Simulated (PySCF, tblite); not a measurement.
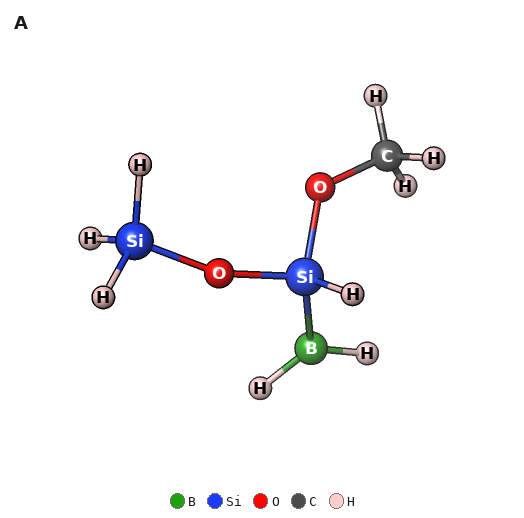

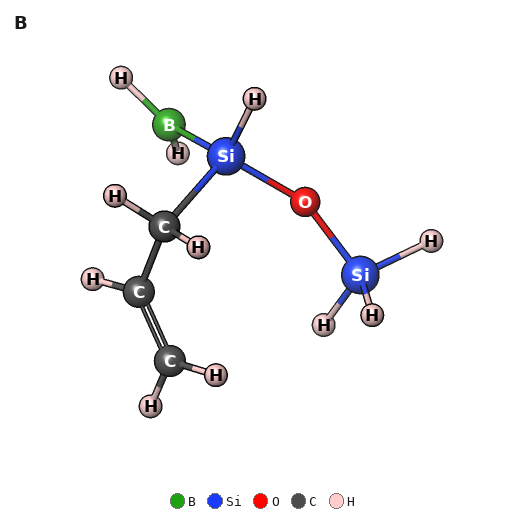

Two related species, optimised with GFN2-xTB; properties computed with PySCF 2.14.0. Both: charge 0, singlet.

**Identify both.**

A is CH9BO2Si2 (B[Si@@H](OC)O[SiH3]), B is C3H11BOSi2 (B[Si@@H](CC=C)O[SiH3]).

Compare them. With PBE0/pcSseg-1: dipole moment (D), HOMO–LUMO gap (eV), HOMO energy (Kohn–Sham orbital) (eV), shielding of B (ppm), Hirshfeld charge of B (e), IAO charge of B (e). With ωB97X-D/def2-SVPD: lowest vertical singlet excitation (eV), mean static polarisability (bohr³). With GFN2-xTB: mean B–H length (Å), mean B–Si length (Å).

| quantity | A | B |
| --- | --- | --- |
| dipole moment (D) | 1.63 | 0.74 |
| HOMO–LUMO gap (eV) | 4.92 | 4.41 |
| HOMO energy (Kohn–Sham orbital) (eV) | −7.60 | −7.03 |
| shielding of B (ppm) | −12.3 | −20.8 |
| Hirshfeld charge of B (e) | 0.09 | 0.09 |
| IAO charge of B (e) | −0.25 | −0.23 |
| lowest vertical singlet excitation (eV) | 3.82 | 3.97 |
| mean static polarisability (bohr³) | 82.9 | 103.7 |
| mean B–H length (Å) | 1.170 | 1.170 |
| mean B–Si length (Å) | 1.961 | 1.950 |

Each is one conformer, and GFN2-xTB frequency runs at these geometries show minima.

The geometry is semi-empirical. Around B, Si such bond lengths and angles can be off by a tenth of an ångström or more and by several degrees, and values that hang on the shape move with them.

Wall-clock times with 15 to 18 atoms in the input: PBE0/pcSseg-1 NMR shielding in PySCF (2 runs), 21 to 33 s each; TDDFT wB97X-D/def2-SVPD in PySCF (2 runs), 36 to 58 s each. They ran on one thread of Arm Neoverse V1. The times give a sense of scale, and aren't a controlled comparison. The hosts were shared with other jobs, which can slow a run.
